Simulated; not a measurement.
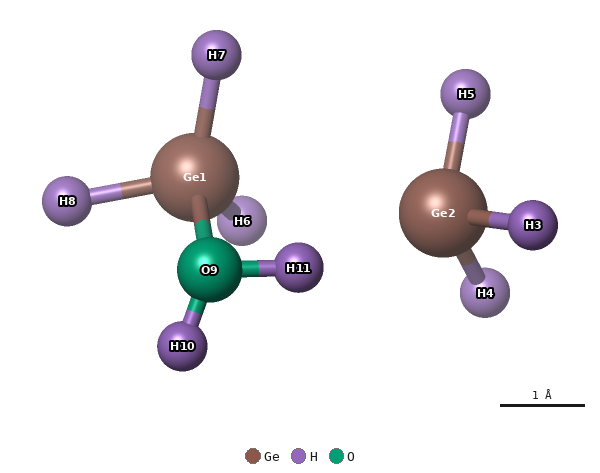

*The structure as given in the input (ball-and-stick view, seen at a tilt; atoms are numbered from 1 in the order of the input). Sticks mark near contacts.*

## Molecular dynamics of Ge₂H₈O (part 1 of 3)

Ge₂H₈O, computed with RKS PBE0/def2-SVP.

It belongs to a series of runs on one base structure; here: dynamics from the highest image of the converged band. Figures and captions count atoms from 1; the log counts them from 0 in places.

The input:
```yaml
crystal:
  periodic: [false, false, false]
  atoms:
    - { symbol: Ge, position_ang: [-0.257835, 0.121226, -0.186236] }
    - { symbol: Ge, position_ang: [-0.231086, 0.164332, 2.860974] }
    - { symbol: H, position_ang: [-1.108456, 0.389551, 4.128205] }
    - { symbol: H, position_ang: [0.773576, -0.946605, 3.284279] }
    - { symbol: H, position_ang: [0.649377, 1.44618, 2.791737] }
    - { symbol: H, position_ang: [1.036898, -0.605791, 0.197043] }
    - { symbol: H, position_ang: [-0.265092, 1.644327, -0.096391] }
    - { symbol: H, position_ang: [-0.641311, -0.326269, -1.620053] }
    - { symbol: O, position_ang: [-2.021285, -0.566088, 0.465507] }
    - { symbol: H, position_ang: [-2.201671, -1.503929, 0.276642] }
    - { symbol: H, position_ang: [-1.676616, -0.446635, 1.466791] }
basis:
  gaussian: { orbitals: def2-SVP }
hamiltonian:
  xc: pbe0
md:
  timestep: 0.5
  n_steps: 200
  ensemble: nve
  temperature: 100.0
  initial_velocities: maxwell_boltzmann
  seed: 9900
```

Machine: 4 threads of Arm Neoverse V2, 24 GiB of memory available, shared host.

Launch command:
```bash
dft run input.yaml --threads 4 --pin off --max-ram 5120MiB --backend cpu --events-out ev --progress --plain --runs-dir out
```

Log:
```
Engine: dft, aarch64-unknown-linux-gnu
Functional definition: PBE0
  parameter a = 0.25
  parameter kappa = 0.804
  parameter beta = 0.06672455060314922
  exchange = (1 - a)*pbe_x(kappa = kappa, mu = beta*pi^2/3) + a*exact_x
  correlation = pbe_c(beta = beta)
1267 factors; integrals over basis functions are off by at most 3.4e-4 eV
mean field evaluation 1: about -115176.5402 eV, gradient 4.0e1 eV
mean field evaluation 2: about -115173.0888 eV, gradient 6.0e1 eV
mean field evaluation 4: about -115179.2327 eV, gradient 2.0e0 eV
mean field evaluation 8: about -115179.2500 eV, gradient 6.6e-2 eV
mean field evaluation 16: about -115179.2500 eV, gradient 2.2e-5 eV
mean field -115179.24996694 eV, -4232.7593649854 hartree, gradient 2.2e-5 eV, S^2 0.000000; 0 other end points of the search recorded, 0 dependent functions left out
the calculation of the forces begins
reference -115179.24999765 eV, -4232.7593661138 hartree; 40, 40 occupied and 78, 78 virtual orbitals, 1267 factors
md step     0: t =     0.00 fs  T =   100.0 K  F+E_penalty+E_count = -115179.24996694 eV  E_kin = 0.116334 eV  conserved = -115179.13363294 eV  (26 SCF iters)
these checks for a lower state are left out or cut short: starts, cluster_reference, orbital_swaps, neighbouring_geometries, increment
1267 factors; integrals over basis functions are off by at most 3.4e-4 eV
mean field -115179.24781509 eV, -4232.7592859062 hartree, gradient 5.6e-5 eV, S^2 0.000000; 0 other end points of the search recorded, 0 dependent functions left out
the calculation of the forces begins
reference -115179.24784580 eV, -4232.7592870348 hartree; 40, 40 occupied and 78, 78 virtual orbitals, 1267 factors
md step     1: t =     0.50 fs  T =    98.2 K  F+E_penalty+E_count = -115179.24781509 eV  E_kin = 0.114208 eV  conserved = -115179.13360678 eV  (26 SCF iters)
[... from here on the SCF iterations and repeated set-up lines of each step are left out, up to the last step ...]
md step     2: t =     1.00 fs  T =    93.1 K  F+E_penalty+E_count = -115179.24180944 eV  E_kin = 0.108264 eV  conserved = -115179.13354577 eV  (26 SCF iters)
md step     3: t =     1.50 fs  T =    85.5 K  F+E_penalty+E_count = -115179.23289226 eV  E_kin = 0.099430 eV  conserved = -115179.13346217 eV  (26 SCF iters)
md step     4: t =     2.00 fs  T =    76.5 K  F+E_penalty+E_count = -115179.22237071 eV  E_kin = 0.089001 eV  conserved = -115179.13337008 eV  (26 SCF iters)
md step     5: t =     2.50 fs  T =    67.4 K  F+E_penalty+E_count = -115179.21169205 eV  E_kin = 0.078408 eV  conserved = -115179.13328391 eV  (24 SCF iters)
md step     6: t =     3.00 fs  T =    59.3 K  F+E_penalty+E_count = -115179.20221931 eV  E_kin = 0.069005 eV  conserved = -115179.13321475 eV  (24 SCF iters)
md step     7: t =     3.50 fs  T =    53.2 K  F+E_penalty+E_count = -115179.19504850 eV  E_kin = 0.061877 eV  conserved = -115179.13317144 eV  (23 SCF iters)
md step     8: t =     4.00 fs  T =    49.6 K  F+E_penalty+E_count = -115179.19087888 eV  E_kin = 0.057723 eV  conserved = -115179.13315581 eV  (23 SCF iters)
md step     9: t =     4.50 fs  T =    48.8 K  F+E_penalty+E_count = -115179.18995958 eV  E_kin = 0.056791 eV  conserved = -115179.13316861 eV  (23 SCF iters)
md step    10: t =     5.00 fs  T =    50.6 K  F+E_penalty+E_count = -115179.19208806 eV  E_kin = 0.058881 eV  conserved = -115179.13320661 eV  (24 SCF iters)
md step    11: t =     5.50 fs  T =    54.5 K  F+E_penalty+E_count = -115179.19666025 eV  E_kin = 0.063397 eV  conserved = -115179.13326370 eV  (24 SCF iters)
md step    12: t =     6.00 fs  T =    59.7 K  F+E_penalty+E_count = -115179.20275740 eV  E_kin = 0.069423 eV  conserved = -115179.13333471 eV  (24 SCF iters)
md step    13: t =     6.50 fs  T =    65.2 K  F+E_penalty+E_count = -115179.20925116 eV  E_kin = 0.075840 eV  conserved = -115179.13341103 eV  (26 SCF iters)
md step    14: t =     7.00 fs  T =    70.0 K  F+E_penalty+E_count = -115179.21493935 eV  E_kin = 0.081457 eV  conserved = -115179.13348236 eV  (26 SCF iters)
md step    15: t =     7.50 fs  T =    73.2 K  F+E_penalty+E_count = -115179.21870527 eV  E_kin = 0.085168 eV  conserved = -115179.13353768 eV  (26 SCF iters)
md step    16: t =     8.00 fs  T =    74.0 K  F+E_penalty+E_count = -115179.21969238 eV  E_kin = 0.086126 eV  conserved = -115179.13356683 eV  (26 SCF iters)
md step    17: t =     8.50 fs  T =    72.1 K  F+E_penalty+E_count = -115179.21746786 eV  E_kin = 0.083906 eV  conserved = -115179.13356152 eV  (26 SCF iters)
md step    18: t =     9.00 fs  T =    67.6 K  F+E_penalty+E_count = -115179.21214180 eV  E_kin = 0.078622 eV  conserved = -115179.13352019 eV  (26 SCF iters)
md step    19: t =     9.50 fs  T =    61.0 K  F+E_penalty+E_count = -115179.20439421 eV  E_kin = 0.070946 eV  conserved = -115179.13344805 eV  (26 SCF iters)
md step    20: t =    10.00 fs  T =    53.3 K  F+E_penalty+E_count = -115179.19539128 eV  E_kin = 0.062035 eV  conserved = -115179.13335664 eV  (27 SCF iters)
md step    21: t =    10.50 fs  T =    45.8 K  F+E_penalty+E_count = -115179.18659425 eV  E_kin = 0.053331 eV  conserved = -115179.13326309 eV  (23 SCF iters)
md step    22: t =    11.00 fs  T =    39.8 K  F+E_penalty+E_count = -115179.17949126 eV  E_kin = 0.046306 eV  conserved = -115179.13318542 eV  (22 SCF iters)
md step    23: t =    11.50 fs  T =    36.3 K  F+E_penalty+E_count = -115179.17531321 eV  E_kin = 0.042174 eV  conserved = -115179.13313899 eV  (23 SCF iters)
md step    24: t =    12.00 fs  T =    35.8 K  F+E_penalty+E_count = -115179.17479628 eV  E_kin = 0.041664 eV  conserved = -115179.13313221 eV  (23 SCF iters)
md step    25: t =    12.50 fs  T =    38.6 K  F+E_penalty+E_count = -115179.17804884 eV  E_kin = 0.044884 eV  conserved = -115179.13316529 eV  (23 SCF iters)
md step    26: t =    13.00 fs  T =    44.1 K  F+E_penalty+E_count = -115179.18454981 eV  E_kin = 0.051320 eV  conserved = -115179.13323020 eV  (22 SCF iters)
md step    27: t =    13.50 fs  T =    51.5 K  F+E_penalty+E_count = -115179.19327314 eV  E_kin = 0.059960 eV  conserved = -115179.13331333 eV  (23 SCF iters)
md step    28: t =    14.00 fs  T =    59.7 K  F+E_penalty+E_count = -115179.20289948 eV  E_kin = 0.069500 eV  conserved = -115179.13339942 eV  (23 SCF iters)
md step    29: t =    14.50 fs  T =    67.5 K  F+E_penalty+E_count = -115179.21205644 eV  E_kin = 0.078582 eV  conserved = -115179.13347442 eV  (23 SCF iters)
md step    30: t =    15.00 fs  T =    73.9 K  F+E_penalty+E_count = -115179.21953590 eV  E_kin = 0.086007 eV  conserved = -115179.13352910 eV  (26 SCF iters)
md step    31: t =    15.50 fs  T =    78.1 K  F+E_penalty+E_count = -115179.22444828 eV  E_kin = 0.090890 eV  conserved = -115179.13355804 eV  (26 SCF iters)
md step    32: t =    16.00 fs  T =    79.7 K  F+E_penalty+E_count = -115179.22630977 eV  E_kin = 0.092750 eV  conserved = -115179.13355938 eV  (26 SCF iters)
md step    33: t =    16.50 fs  T =    78.7 K  F+E_penalty+E_count = -115179.22507084 eV  E_kin = 0.091536 eV  conserved = -115179.13353525 eV  (27 SCF iters)
md step    34: t =    17.00 fs  T =    75.3 K  F+E_penalty+E_count = -115179.22109465 eV  E_kin = 0.087606 eV  conserved = -115179.13348886 eV  (27 SCF iters)
md step    35: t =    17.50 fs  T =    70.2 K  F+E_penalty+E_count = -115179.21510130 eV  E_kin = 0.081675 eV  conserved = -115179.13342641 eV  (27 SCF iters)
md step    36: t =    18.00 fs  T =    64.2 K  F+E_penalty+E_count = -115179.20807057 eV  E_kin = 0.074715 eV  conserved = -115179.13335605 eV  (25 SCF iters)
md step    37: t =    18.50 fs  T =    58.3 K  F+E_penalty+E_count = -115179.20110956 eV  E_kin = 0.067822 eV  conserved = -115179.13328788 eV  (25 SCF iters)
md step    38: t =    19.00 fs  T =    53.3 K  F+E_penalty+E_count = -115179.19529277 eV  E_kin = 0.062061 eV  conserved = -115179.13323226 eV  (24 SCF iters)
md step    39: t =    19.50 fs  T =    50.1 K  F+E_penalty+E_count = -115179.19149938 eV  E_kin = 0.058301 eV  conserved = -115179.13319885 eV  (24 SCF iters)
md step    40: t =    20.00 fs  T =    49.1 K  F+E_penalty+E_count = -115179.19027181 eV  E_kin = 0.057081 eV  conserved = -115179.13319104 eV  (24 SCF iters)
md step    41: t =    20.50 fs  T =    50.3 K  F+E_penalty+E_count = -115179.19173764 eV  E_kin = 0.058527 eV  conserved = -115179.13321047 eV  (24 SCF iters)
md step    42: t =    21.00 fs  T =    53.6 K  F+E_penalty+E_count = -115179.19559382 eV  E_kin = 0.062341 eV  conserved = -115179.13325296 eV  (24 SCF iters)
md step    43: t =    21.50 fs  T =    58.3 K  F+E_penalty+E_count = -115179.20116949 eV  E_kin = 0.067859 eV  conserved = -115179.13331046 eV  (26 SCF iters)
md step    44: t =    22.00 fs  T =    63.8 K  F+E_penalty+E_count = -115179.20754833 eV  E_kin = 0.074173 eV  conserved = -115179.13337487 eV  (24 SCF iters)
md step    45: t =    22.50 fs  T =    69.0 K  F+E_penalty+E_count = -115179.21371637 eV  E_kin = 0.080281 eV  conserved = -115179.13343573 eV  (24 SCF iters)
md step    46: t =    23.00 fs  T =    73.3 K  F+E_penalty+E_count = -115179.21871860 eV  E_kin = 0.085233 eV  conserved = -115179.13348530 eV  (26 SCF iters)
md step    47: t =    23.50 fs  T =    75.9 K  F+E_penalty+E_count = -115179.22178659 eV  E_kin = 0.088270 eV  conserved = -115179.13351707 eV  (26 SCF iters)
md step    48: t =    24.00 fs  T =    76.4 K  F+E_penalty+E_count = -115179.22243413 eV  E_kin = 0.088906 eV  conserved = -115179.13352765 eV  (26 SCF iters)
md step    49: t =    24.50 fs  T =    74.8 K  F+E_penalty+E_count = -115179.22051314 eV  E_kin = 0.086998 eV  conserved = -115179.13351556 eV  (26 SCF iters)
md step    50: t =    25.00 fs  T =    71.1 K  F+E_penalty+E_count = -115179.21623826 eV  E_kin = 0.082757 eV  conserved = -115179.13348084 eV  (26 SCF iters)
md step    51: t =    25.50 fs  T =    66.0 K  F+E_penalty+E_count = -115179.21018177 eV  E_kin = 0.076755 eV  conserved = -115179.13342627 eV  (26 SCF iters)
md step    52: t =    26.00 fs  T =    60.1 K  F+E_penalty+E_count = -115179.20322975 eV  E_kin = 0.069872 eV  conserved = -115179.13335752 eV  (23 SCF iters)
md step    53: t =    26.50 fs  T =    54.3 K  F+E_penalty+E_count = -115179.19649004 eV  E_kin = 0.063207 eV  conserved = -115179.13328316 eV  (24 SCF iters)
md step    54: t =    27.00 fs  T =    49.8 K  F+E_penalty+E_count = -115179.19114892 eV  E_kin = 0.057934 eV  conserved = -115179.13321537 eV  (24 SCF iters)
md step    55: t =    27.50 fs  T =    47.4 K  F+E_penalty+E_count = -115179.18828404 eV  E_kin = 0.055118 eV  conserved = -115179.13316649 eV  (24 SCF iters)
md step    56: t =    28.00 fs  T =    47.7 K  F+E_penalty+E_count = -115179.18867006 eV  E_kin = 0.055523 eV  conserved = -115179.13314672 eV  (24 SCF iters)
md step    57: t =    28.50 fs  T =    51.1 K  F+E_penalty+E_count = -115179.19261794 eV  E_kin = 0.059457 eV  conserved = -115179.13316117 eV  (23 SCF iters)
md step    58: t =    29.00 fs  T =    57.3 K  F+E_penalty+E_count = -115179.19989216 eV  E_kin = 0.066683 eV  conserved = -115179.13320894 eV  (24 SCF iters)
md step    59: t =    29.50 fs  T =    65.7 K  F+E_penalty+E_count = -115179.20972972 eV  E_kin = 0.076448 eV  conserved = -115179.13328167 eV  (24 SCF iters)
md step    60: t =    30.00 fs  T =    75.3 K  F+E_penalty+E_count = -115179.22096867 eV  E_kin = 0.087602 eV  conserved = -115179.13336641 eV  (24 SCF iters)
md step    61: t =    30.50 fs  T =    84.9 K  F+E_penalty+E_count = -115179.23225758 eV  E_kin = 0.098810 eV  conserved = -115179.13344743 eV  (26 SCF iters)
md step    62: t =    31.00 fs  T =    93.5 K  F+E_penalty+E_count = -115179.24230515 eV  E_kin = 0.108795 eV  conserved = -115179.13350971 eV  (26 SCF iters)
md step    63: t =    31.50 fs  T =   100.2 K  F+E_penalty+E_count = -115179.25011483 eV  E_kin = 0.116573 eV  conserved = -115179.13354232 eV  (26 SCF iters)
md step    64: t =    32.00 fs  T =   104.5 K  F+E_penalty+E_count = -115179.25515462 eV  E_kin = 0.121613 eV  conserved = -115179.13354125 eV  (26 SCF iters)
md step    65: t =    32.50 fs  T =   106.5 K  F+E_penalty+E_count = -115179.25742674 eV  E_kin = 0.123917 eV  conserved = -115179.13350946 eV  (26 SCF iters)
md step    66: t =    33.00 fs  T =   106.6 K  F+E_penalty+E_count = -115179.25742852 eV  E_kin = 0.123974 eV  conserved = -115179.13345457 eV  (26 SCF iters)
md step    67: t =    33.50 fs  T =   105.4 K  F+E_penalty+E_count = -115179.25602492 eV  E_kin = 0.122637 eV  conserved = -115179.13338797 eV  (26 SCF iters)
md step    68: t =    34.00 fs  T =   104.0 K  F+E_penalty+E_count = -115179.25426470 eV  E_kin = 0.120942 eV  conserved = -115179.13332222 eV  (26 SCF iters)
md step    69: t =    34.50 fs  T =   103.1 K  F+E_penalty+E_count = -115179.25318467 eV  E_kin = 0.119917 eV  conserved = -115179.13326796 eV  (24 SCF iters)
md step    70: t =    35.00 fs  T =   103.5 K  F+E_penalty+E_count = -115179.25364342 eV  E_kin = 0.120411 eV  conserved = -115179.13323207 eV  (24 SCF iters)
md step    71: t =    35.50 fs  T =   105.7 K  F+E_penalty+E_count = -115179.25621097 eV  E_kin = 0.122993 eV  conserved = -115179.13321754 eV  (24 SCF iters)
md step    72: t =    36.00 fs  T =   109.9 K  F+E_penalty+E_count = -115179.26112148 eV  E_kin = 0.127898 eV  conserved = -115179.13322369 eV  (24 SCF iters)
md step    73: t =    36.50 fs  T =   116.1 K  F+E_penalty+E_count = -115179.26828350 eV  E_kin = 0.135035 eV  conserved = -115179.13324817 eV  (24 SCF iters)
md step    74: t =    37.00 fs  T =   123.8 K  F+E_penalty+E_count = -115179.27732438 eV  E_kin = 0.144041 eV  conserved = -115179.13328366 eV  (25 SCF iters)
md step    75: t =    37.50 fs  T =   132.7 K  F+E_penalty+E_count = -115179.28767073 eV  E_kin = 0.154343 eV  conserved = -115179.13332803 eV  (25 SCF iters)
md step    76: t =    38.00 fs  T =   142.0 K  F+E_penalty+E_count = -115179.29862025 eV  E_kin = 0.165245 eV  conserved = -115179.13337497 eV  (26 SCF iters)
md step    77: t =    38.50 fs  T =   151.3 K  F+E_penalty+E_count = -115179.30943169 eV  E_kin = 0.176013 eV  conserved = -115179.13341869 eV  (26 SCF iters)
md step    78: t =    39.00 fs  T =   159.8 K  F+E_penalty+E_count = -115179.31941015 eV  E_kin = 0.185956 eV  conserved = -115179.13345447 eV  (26 SCF iters)
md step    79: t =    39.50 fs  T =   167.2 K  F+E_penalty+E_count = -115179.32798542 eV  E_kin = 0.194507 eV  conserved = -115179.13347854 eV  (26 SCF iters)
md step    80: t =    40.00 fs  T =   173.0 K  F+E_penalty+E_count = -115179.33477651 eV  E_kin = 0.201288 eV  conserved = -115179.13348864 eV  (26 SCF iters)
md step    81: t =    40.50 fs  T =   177.2 K  F+E_penalty+E_count = -115179.33963341 eV  E_kin = 0.206151 eV  conserved = -115179.13348289 eV  (25 SCF iters)
md step    82: t =    41.00 fs  T =   179.8 K  F+E_penalty+E_count = -115179.34265889 eV  E_kin = 0.209197 eV  conserved = -115179.13346142 eV  (26 SCF iters)
md step    83: t =    41.50 fs  T =   181.2 K  F+E_penalty+E_count = -115179.34420967 eV  E_kin = 0.210785 eV  conserved = -115179.13342482 eV  (26 SCF iters)
md step    84: t =    42.00 fs  T =   181.8 K  F+E_penalty+E_count = -115179.34488645 eV  E_kin = 0.211512 eV  conserved = -115179.13337454 eV  (26 SCF iters)
md step    85: t =    42.50 fs  T =   182.4 K  F+E_penalty+E_count = -115179.34550751 eV  E_kin = 0.212193 eV  conserved = -115179.13331422 eV  (26 SCF iters)
md step    86: t =    43.00 fs  T =   183.8 K  F+E_penalty+E_count = -115179.34704549 eV  E_kin = 0.213794 eV  conserved = -115179.13325153 eV  (26 SCF iters)
md step    87: t =    43.50 fs  T =   186.8 K  F+E_penalty+E_count = -115179.35050021 eV  E_kin = 0.217301 eV  conserved = -115179.13319882 eV  (26 SCF iters)
md step    88: t =    44.00 fs  T =   192.1 K  F+E_penalty+E_count = -115179.35670205 eV  E_kin = 0.223531 eV  conserved = -115179.13317061 eV  (26 SCF iters)
```

The PBE0/def2-SVP dynamics run behind this (11 atoms in its input) needed 5 min of wall time on 4 threads of Arm Neoverse V2. The machine was shared, so the time is rough. The program was a development build.
